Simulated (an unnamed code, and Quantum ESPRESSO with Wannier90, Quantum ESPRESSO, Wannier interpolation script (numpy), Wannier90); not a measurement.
# 2H CrTe2 monolayer: Hall conductivities by two programs

The same cell of 2H CrTe2 monolayer goes through two programs. Which numbers are robust?

Program: unnamed code, and Quantum ESPRESSO with Wannier90. Level of theory: PBE, plane waves, spinors with spin–orbit coupling; Wannier interpolation. Results are calculated unless marked as measured.

## 1. The structure

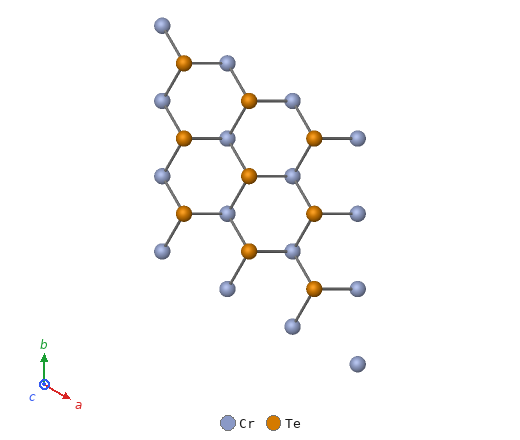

The starting structure, seen from above (chromium light blue, tellurium orange). 3×3×1 cells are drawn. Bonds to atoms that aren't drawn are left out. Some periodic images of atoms are drawn too.

The cell holds 3 atoms: 1 Cr and 2 Te. Its edges and angles: a = 3.529 Å, b = 3.529 Å, c = 16.590 Å, α = 90.0°, β = 90.0°, γ = 120.0°. own sheet built from covalent radii, 13 A of vacuum; start for a relaxation. Vacuum lies along c.

 

## 2. Coarse relaxation

The built sheet is only a guess, so atoms and in-plane cell are relaxed first, cheaply: no spin–orbit coupling and a coarse mesh. The height of the cell is held.

Input file input.yaml:

```yaml
crystal:
  lattice:
    - [3.52898, 0.0, 0.0]
    - [-1.76449, 3.056186, 0.0]
    - [0.0, 0.0, 16.59]
  atoms:
    - { symbol: Cr, position: [0.0, 0.0, 0.5], spin: 3.0 }
    - { symbol: Te, position: [0.33333333, 0.66666667, 0.60812708] }
    - { symbol: Te, position: [0.33333333, 0.66666667, 0.39187292] }
magnetization:
  spin_polarized: true
kpoints:
  mp_grid: { grid: [6, 6, 1] }
scf:
  occupations: { method: fermi_dirac, width: 0.05 }
  max_iter: 100
  lower_state_search: "off"
hamiltonian:
  xc: pbe
  pseudopotentials: { kind: paw, paw: { folder: soft_1 } }
relax:
  adjacent_minimum: "off"
  f_tol: 0.05
  max_steps: 40
  cell: { fix: [c, alpha, beta] }
```

Run with:

```
dft run input.yaml --threads 4 --pin off --max-ram 10240MiB --backend cpu --events-out ev --progress --plain --runs-dir out
```

Numbers of over 12 decimals in the logs are rounded to 6 here.

The program printed:

```text
Engine: dft, x86_64-unknown-linux-gnu
Pseudopotentials: kind: paw
Pseudopotential: Cr, paw, valence charge 14, recommended cutoff 420 eV (normal), soft_1/Cr.paw
Pseudopotential: Te, paw, valence charge 16, recommended cutoff 420 eV (normal), soft_1/Te.paw
Functional definition: PBE
  parameter kappa = 0.804
  parameter beta = 0.066725
[...]
cell:  # Å, volume = 192.1550 Å³
    - [3.657104, 0, 0.0]
    - [-1.828552, 3.167145, 0.0]
    - [0.0, 0.0, 16.59]
  atoms:
    - { symbol: Cr, position: [3.7007434429898756e-17, 3.289549685743081e-17, 0.5] }
    - { symbol: Te, position: [0.333333, 0.666667, 0.602196] }
    - { symbol: Te, position: [0.333333, 0.666667, 0.397804] }
[key lines of the parts left out:]
SCF converged after 10 iterations
Magnetization: 2.0008 μB (24.0004 up, 21.9996 down)
Free energy (F): -17338.070674 eV
Fermi energy:    1.303648 eV
P = ⅓ Tr σ = -0.0067 GPa (-0.067 kbar)
```

Elapsed: 7.7 s, on 4 threads of Intel Xeon Platinum 8375C at 2.90GHz (Ice Lake), shared host; peak memory 0.55 GiB; 28 s of CPU time.

The steps of the relaxation:

```csv
step,energy less that of the first step (eV),largest force component (eV/Å),pressure (GPa),volume (Å³)
1,0.0000,0.4497,0.38,178.93
2,-0.0237,0.8844,1.01,195.87
3,-0.0966,0.0098,0.17,189.92
4,-0.0980,0.0447,0.00,191.37
5,-0.0984,0.0064,0.00,192.15
6*,-0.0995,0.0069,-0.01,192.15
```

Relaxation steps marked * repeat the geometry before them on a plane-wave basis chosen anew for their cell, so energy and pressure can jump there.

Forces are held to the 12 operations that the run works with; a distortion that breaks them can't arise in this run.

```csv
cell as run,before,after,change
a (Å),3.529,3.657,+3.6 %
b (Å),3.529,3.657,+3.6 %
```

The atoms that moved most (Å, along periodic axes as changes of fractional coordinates times the final cell, across vacuum about the mean position):

```csv
atom,dx,dy,dz,length
Te2,0.000,0.000,-0.098,0.098
Te3,0.000,0.000,0.098,0.098
```

Final coordinates:

```xyz
3
Lattice="3.6571 0.0000 0.0000 -1.8286 3.1671 0.0000 0.0000 0.0000 16.5900" Properties=species:S:1:pos:R:3
Cr    0.0000    0.0000    8.2950
Te    0.0000    2.1114    9.9904
Te    0.0000    2.1114    6.5996
```

## 3. Relaxation

A finer mesh and a tighter force limit finish the relaxation; a new start also renews the basis for the changed cell.

input.yaml, the sections that differ from step 2:

```yaml
crystal:
  lattice:
    - [3.6571041673, 0.0, 0.0]
    - [-1.8285520836, 3.1671451131, 0.0]
    - [0.0, 0.0, 16.59]
  atoms:
    - { symbol: Cr, position: [0.0, 0.0, 0.5], spin: 3.0 }
    - { symbol: Te, position: [0.3333333333, 0.6666666667, 0.6021958879] }
    - { symbol: Te, position: [0.3333333333, 0.6666666667, 0.3978041121] }
kpoints:
  mp_grid: { grid: [8, 8, 1] }
relax:
  adjacent_minimum: "off"
  f_tol: 0.01
  max_steps: 60
  cell: { fix: [c, alpha, beta] }
# magnetization, scf, hamiltonian: as in step 2
```

The program printed:

```text
[...]
Crystal: 3 atoms, lattice volume = 192.155 Å³
Basis set: ecut = 420 eV, 3715 PW (Γ), exchange–correlation on 50×50×240 points (8 copies of the dense FFT grid, shifted against one another)
Bands: 30, of which v1, the nominal top of the filled ones, is band 23 counted from 1 (22 counted from 0)
Symmetry: 12 space group operations
[...]
--- Relaxed structure (3 steps of the walk, 2 accepted, 1 SCFs on fresh bases) ---
[...]
cell:  # Å, volume = 192.3450 Å³
    - [3.658911, -2.8881825794247914e-11, 0.0]
    - [-1.829456, 3.168710, 0.0]
    - [0.0, 0.0, 16.59]
  atoms:
    - { symbol: Cr, position: [0.0, -2.8783559898885975e-17, 0.5] }
    - { symbol: Te, position: [0.333333, 0.666667, 0.601989] }
    - { symbol: Te, position: [0.333333, 0.666667, 0.398011] }
[key lines of the parts left out:]
SCF converged after 9 iterations
Magnetization: 2.0004 μB (24.0002 up, 21.9998 down)
Free energy (F): -17338.071932 eV
Fermi energy:    1.298151 eV
P = ⅓ Tr σ = 0.0019 GPa (0.019 kbar)
```

The job ended after 8.4 s (4 threads; peak memory 0.57 GiB; 31 s of CPU time).

Little changed from the start: no atom moved by 0.005 Å and no cell edge by 0.1 %.

The relaxations use PAW potentials, the runs below norm-conserving ones.

## 4. SCF on spinors, the unnamed code

Anomalous and spin Hall currents need spin–orbit coupling here, so the states are spinors from the start. The run fixes the density and the energy scale for the windows of the Wannier step. With the coupling on, the direction of the moments lowers the symmetry and decides which components may be finite. A path through the zone is solved too, as a test for the model.

Starting order: parallel moments, majority spin along (0.00, 0.00, 1.00).

Input file input.yaml:

```yaml
crystal:
  lattice:
    - [3.6589113368, 0.0, 0.0]
    - [-1.8294556684, 3.1687101679, 0.0]
    - [0.0, 0.0, 16.59]
  atoms:
    - { symbol: Cr, position: [0.0, 0.0, 0.5], spin: 3.0, spin_axis: [0.0, 0.0, 1.0] }
    - { symbol: Te, position: [0.3333333333, 0.6666666667, 0.6019888114] }
    - { symbol: Te, position: [0.3333333333, 0.6666666667, 0.3980111886] }
kpoints:
  mp_grid: { grid: [7, 7, 1] }
  band_path:
    path:
      - [0.0, 0.0, 0.0]
      - [0.5, 0.0, 0.0]
      - [0.3333333333, 0.3333333333, 0.0]
      - [0.0, 0.0, 0.0]
    npoints: 15
scf:
  occupations: { method: fermi_dirac, width: 0.05 }
  n_extra_bands: 12
  max_iter: 120
  lower_state_search: "off"
  convergence: { dr2_threshold: 1.0e-08 }
hamiltonian:
  xc: pbe
  pseudopotentials: { kind: nc_fr }
magnetization:
  noncollinear: true
  spin_orbit: true
basis:
  ecutwfc: 1020.0
output:
  write_bands: true
  eigenvalues: true
checkpoint:
  write: ck
```

The program printed:

```text
Warning: basis.ecutwfc = 1020 eV is below the records' recommended 1278.935154 eV, and the density's cutoff is lower with it unless basis.ecutrho_ratio is high enough to keep the records' density cutoff: compare with a run at a higher cutoff
[...]
Crystal: 3 atoms, lattice volume = 192.345 Å³
Basis set: ecut = 1020 eV, 14283 PW (Γ)
[...]
k-point 0: bands = [... 42 lower, 0.8529, 1.1104, 1.4057, 2.7711, 3.3026, 3.4662, 3.7977, 3.8865, ... 8 higher]
  k-point 1: bands = [... 42 lower, 0.6671, 0.8412, 1.0373, 2.3321, 2.6317, 2.7421, 3.1087, 3.4838, ... 8 higher]
  k-point 2: bands = [... 42 lower, 0.3517, 0.4696, 0.7420, 1.3225, 2.1033, 2.1952, 2.5343, 3.5954, ... 8 higher]
  k-point 11: bands = [... 42 lower, 0.0120, 0.0888, 0.5644, 0.6532, 1.4842, 2.2193, 2.6015, 3.5328, ... 8 higher]
[key lines of the parts left out:]
SCF converged after 14 iterations
Magnetization: |M| = 2.0677 μB,  M = (-0.0000, +0.0000, +2.0677) μB
Free energy (F): -8121.618798 eV
Fermi energy:    1.359104 eV
```

It took 73 s on 4 threads; peak memory 3.1 GiB; 4.7 min of CPU time.

Numbers from this step:

```
Fermi energy  : 1.359 eV
magnetization : 2.068 μB
```

The run ends ferromagnetic, in the typed pattern.

The cutoff lies under the one recommended for these potentials, to save time; total energies need not be converged at it.

## 5. Topological invariants

The run restarts from the converged density, follows the filled states over planes of the zone, and reads parities where the symmetry of the state allows it.

input.yaml, the sections that differ from step 4:

```yaml
kpoints:
  mp_grid: { grid: [7, 7, 1] }
checkpoint:
  read: ck
output:
  topological_invariants: true
# crystal, scf, hamiltonian, magnetization, basis: as in step 4
```

The program printed:

```text
[...]
Crystal: 3 atoms, lattice volume = 192.345 Å³
Basis set: ecut = 1020 eV, 14283 PW (Γ)
Bands: 58, of which v1, the nominal top of the filled ones, is band 46 counted from 1 (45 counted from 0)
Symmetry: 6 space group operations + 6 with time reversal
[...]
k-points: 12 of 49 (time reversal used)
[...]
smallest direct gap kept (no minimum is searched for): 0.0013 eV, known to 3.4e-3 eV, at k = (0.0893, 0.8839, 0.0000) in reciprocal vectors
  plane       C
  k3 = 0      –   in a cell that reaches it, or an image of one, bands 46 and 47 are not found separated: smallest gap kept 0.0013 eV, known to 3.4e-3 eV, at k = (0.0893, 0.8839, 0.0000) in reciprocal vectors
[key lines of the parts left out:]
Converged-ψ floor refinement (derivative, response, wavefunction or occupation consumer): ⟨swp⟩=10.2  Hψ=3067  notcnv=0
SCF converged after 3 iterations
Magnetization: |M| = 2.0677 μB,  M = (+0.0000, +0.0000, +2.0677) μB
Free energy (F): -8121.618798 eV
Fermi energy:    1.359171 eV
```

It took 89 s on 4 threads; peak memory 3.8 GiB; 5.1 min of CPU time.

Planes of the zone:

```csv
normal,place,result
b3,centre,bands touch or are unresolved
```

The lowest 46 bands and the next ones touch, or come too close for this mesh to tell, so no index of the whole zone is read.

## 6. The Wannier set

Hall sums need up to millions of k-points, far too many to solve directly. Wannier functions carry the Hamiltonian from a coarse mesh to any point. States in the frozen window are kept exactly on the mesh, and the wide outer window gives the s and p orbitals states to project on.

Trial orbitals: Cr 4s, Cr 3d, Te 5s and Te 5p (28 spinor functions). The windows are counted from the Fermi energy of the run before: outer to 10.4 eV above it, frozen to 3.0 eV.

Changes to input.yaml since step 5:

```diff
@@ -27,3 +27,12 @@
   read: ck
+  post_process_only: true
 output:
-  topological_invariants: true
+  wannier:
+    kmesh: [4, 4, 1]
+    projections:
+      - { species: Cr, l: s, shell: 4 }
+      - { species: Cr, l: d, shell: 3 }
+      - { species: Te, l: s, shell: 5 }
+      - { species: Te, l: p, shell: 5 }
+    seedname: w
+    disentanglement: { window: [-11.27, 11.74], frozen_window: [-11.27, 4.36] }
```

The program printed:

```text
[...]
Crystal: 3 atoms, lattice volume = 192.345 Å³
Basis set: ecut = 1020 eV, 14283 PW (Γ)
Bands: 58, of which v1, the nominal top of the filled ones, is band 46 counted from 1 (45 counted from 0)
Symmetry: 6 space group operations + 6 with time reversal
[...]
k-points: 12 of 49 (time reversal used)
Projection manifold: j_resolved (fully-relativistic pseudo-atomic orbitals)
[...]
--- Band table (eV; the first three rows and the last of 12) ---
  k-point 0: bands = [... 42 lower, 0.8529, 1.1104, 1.4057, 2.7711, 3.3026, 3.4662, 3.7977, 3.8865, ... 8 higher]
  k-point 1: bands = [... 42 lower, 0.6671, 0.8412, 1.0373, 2.3321, 2.6317, 2.7421, 3.1087, 3.4838, ... 8 higher]
  k-point 2: bands = [... 42 lower, 0.3517, 0.4696, 0.7420, 1.3225, 2.1033, 2.1952, 2.5343, 3.5954, ... 8 higher]
  k-point 11: bands = [... 42 lower, 0.0120, 0.0888, 0.5644, 0.6532, 1.4842, 2.2193, 2.6015, 3.5328, ... 8 higher]
[key lines of the parts left out:]
Magnetization: |M| = 2.0677 μB,  M = (+0.0000, -0.0000, +2.0677) μB
Free energy (F): -8121.618798 eV
Fermi energy:    1.359104 eV
```

Elapsed: 55 s, on 4 threads; peak memory 2.4 GiB.

The run warns that some states missed the solver's threshold; the test on the path below shows whether that reached the model.

The run wrote the overlaps, projections and energies for the next step.

## 7. Interpolation on dense meshes

Now the model is summed over the zone. Several meshes show the convergence; the finer ones use the symmetry of the state to skip equivalent points.

A script picks the subspace from the projections, lowers the spread by a short descent, and takes spin and orbital operators from the orthonormalised projections. Pairs of states closer than 0.02 eV are damped in the spin and orbital sums (the key broadening serves the optics alone). Meshes are rounded to multiples of the Wannier mesh, and the results are averaged over the point group, which imposes its zeros and equalities. The tops of the windows are set anew from the energies on the Wannier mesh. The cell holds 16.6 Å along the normal, vacuum included. Logs give S/cm of that cell; tables and results give the sheet's conductance, and components with a current or field along the normal have no meaning. The axis is that of the majority spin, which the programs print as a positive magnetization.

Input file berry.in:

```
seed = w
model = projections
fermi_energy = 1.35910
temperature = 100
threads = 4
electrons = 18
moments = -0.000 0.000 2.277  -0.000 0.000 -0.140  0.000 -0.000 -0.140
meshes = 52 52 1  112 112 1  164 164 1
reduce_mesh = true
outer_window = -11.27 11.51
frozen_window = -11.27 4.36
subspace_iterations = 15
spread_steps = 150
start = atomic
broadening = 0.05
plane = -0.5 -0.5 -0.0  1 0 0  0 1 0
plane_points = 61
node_window = 0.2
node_mesh = 14
tight_binding_limit = true
bands_file = bands.tsv
path = 0 0 0  0.5 -0 0  0.33333333 0.33333333 0  0 0 0
check_window = 1.5
```

Run with:

```
python berry.py berry.in
```

The program printed:

```text
Wannier interpolation of Berry-phase quantities

 bands 77, functions 28, k-points 16 (4 4 1), neighbours 8
 states in the outer window: 44 to 48; frozen: 25 to 26
 subspace: Omega_I = 37.5916 A^2 after 15 iterations; least singular value of the projections 1.60e-01; spread descent 142 steps; share on the trial orbitals 0.9705
 total spread 50.8221 A^2
   n      centre (A)                     spread (A^2)
   1    0.0000    0.0021    8.2950     4.6674
   2    0.0000   -0.1234    8.2950     4.3710
   3    0.0000    0.0035    8.2950     0.9526
   4    0.0000   -0.0945    8.2950     3.3093
   5    0.0000   -0.0064    8.2950     0.8326
   6    0.0000   -0.0057    8.2950     1.0515
[...]
sums are averaged over 12 operations of the point group (6 with time reversal)
 Fermi level of the model for 18 electrons at 100 K: 1.3487 eV (-10 meV from the typed one)

 bands on the path within 1.5 eV of the Fermi level: miss against the run's own, r.m.s. 29.6 meV, largest 148 meV (751 levels)
 model ready after 2 s

 anomalous Hall conductivity at the Fermi level (S/cm)
   mesh            T = 0: yz          zx          xy    |  T: yz          zx          xy       seconds   points summed
   52   52    1          0.0         0.0       -29.0  |         0.0         0.0       -27.1       0.9      2704
  112  112    1          0.0         0.0       -26.8  |         0.0         0.0       -26.3       0.8      2320
  164  164    1          0.0         0.0       -26.9  |         0.0         0.0       -26.5       1.6      4816
 mesh 52 52 1: spin Hall z:xy x:yz y:zx      -3.1      -0.6      -2.0; orbital     118.1      33.8      45.8; Nernst   0.000   0.000   0.016
 mesh 112 112 1: spin Hall z:xy x:yz y:zx      -5.9      -0.6      -1.9; orbital     121.7      34.6      42.5; Nernst   0.000   0.000   0.037
 mesh 164 164 1: spin Hall z:xy x:yz y:zx      -5.7      -0.6      -1.9; orbital     121.6      34.6      42.4; Nernst   0.000   0.000   0.034
 without the off-diagonal position elements, mesh 112 112 1, at T:         0.0         0.0       -24.5
 largest part removed by the averaging on the shifted mesh 52 52 1 (noise of model and mesh): ahc 0, shc 1, ohc 5

 at the Fermi level, T = 100 K: states below 18.000, density of states 3.175 /eV a cell
 anomalous Nernst conductivity yz zx xy (A/(m K)):     0.000     0.000     0.034
 plasma energies xx yy zz (eV):    1.695    1.695    0.000
 spin moment of the model (muB):    0.000    0.000    2.051
 orbital moment about the atoms (muB):   0.0000   0.0000   0.0215
 spin Hall conductivity ((hbar/e) S/cm); rows current, columns field
   x         0.0        0.0        0.0
             0.0        0.0       -0.6
             0.0        1.9        0.0
   y         0.0        0.0        0.6
             0.0        0.0        0.0
            -1.9        0.0        0.0
   z         0.0       -5.7        0.0
             5.7        0.0        0.0
             0.0        0.0        0.0
 orbital (atom-centred) Hall conductivity ((hbar/e) S/cm); rows current, columns field
   x         0.0        0.0        0.0
             0.0        0.0       34.6
             0.0      -42.4        0.0
   y         0.0        0.0      -34.6
             0.0        0.0        0.0
            42.4        0.0        0.0
   z         0.0      121.6        0.0
          -121.6        0.0        0.0
             0.0        0.0        0.0
[...]
curvature map on 61 x 61 points: largest |Omega| x y z (A^2)        0.0        0.0       87.6

 touching points of neighbouring bands within 0.2 eV: 0 found (0 s; the search isn't exhaustive)
    k (fractional)              lower band  E-EF (eV)  Chern number

 done after 7 s
```

The job ended after 7.8 s (4 threads; peak memory 0.14 GiB; 20 s of CPU time).

The model follows the run's bands within 1.5 eV of the Fermi energy to 30 meV r.m.s. and 148 meV at worst, inside the 50 and 400 meV that were set as limits.

On the meshes from coarse to fine the Hall conductance at 100 K reads -0.116, -0.112 and -0.113 e²/h. The value is small, and the last step changes it by about 9.4e-4.

On the meshes from coarse to fine the spin Hall component z:xy at 100 K reads -0.013, -0.025 and -0.024 (hbar/e) e²/h. The value is small, and the last step changes it by about 8.6e-4.

T = 100 K, mesh [164, 164, 1]. Table of anomalous Hall conductivity, xy by shift of the Fermi energy, zero at the neutral filling:

```csv
shift of the Fermi energy (eV),"anomalous Hall conductivity, xy (e²/h)"
-1.4,1.54
-1.2,0.656
-1.0,0.04
-0.8,0.639
-0.6,1.40
-0.4,0.114
-0.2,0.069
0.0,-0.113
0.2,-0.086
0.4,-0.097
0.6,-0.152
0.8,-0.222
1.0,0.463
1.2,-0.617
1.4,-0.707
```

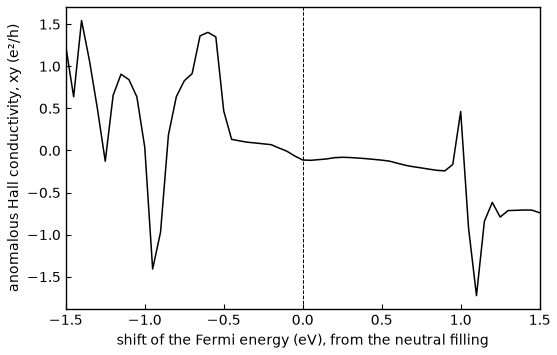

Anomalous Hall conductivity, xy, plotted against shift of the Fermi energy.

T = 100 K, mesh [164, 164, 1]. The spin Hall conductivity, z:xy by shift of the Fermi energy, zero at the neutral filling:

```csv
shift of the Fermi energy (eV),"spin Hall conductivity, z:xy ((hbar/e) e²/h)"
-1.4,0.690
-1.2,0.482
-1.0,0.039
-0.8,0.286
-0.6,0.689
-0.4,0.028
-0.2,-0.112
0.0,-0.0240
0.2,-0.005
0.4,0.002
0.6,0.0140
0.8,0.027
1.0,0.019
1.2,0.237
1.4,0.237
```

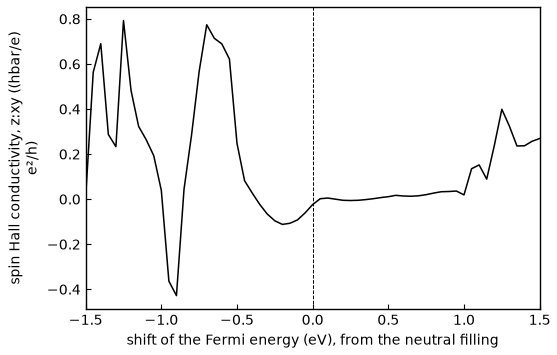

Spin Hall conductivity, z:xy against shift of the Fermi energy.

(Continued in part 2 of 2.)

[Logs and program files are shortened in this print: banners, set-up blocks, solver, clock and traceback lines can be left out without a mark of their own.]

[Logs are printed without paths, hosts, clocks, repeated set-up lines and the standing remarks that a program may print on its own settings, such as how far it seeks lower states.]

[Hosts, paths, dates, database ids (printed as entryN), source tags and the programs' standing remarks are cut or masked in the printed files.]

[Where a cell is said to come from a database of computed structures, the database is the Materials Project.]

[Lattice constants of own cells that a recipe calls measured were typed without a cited source.]

[This study's Quantum ESPRESSO runs used version 7.5.]
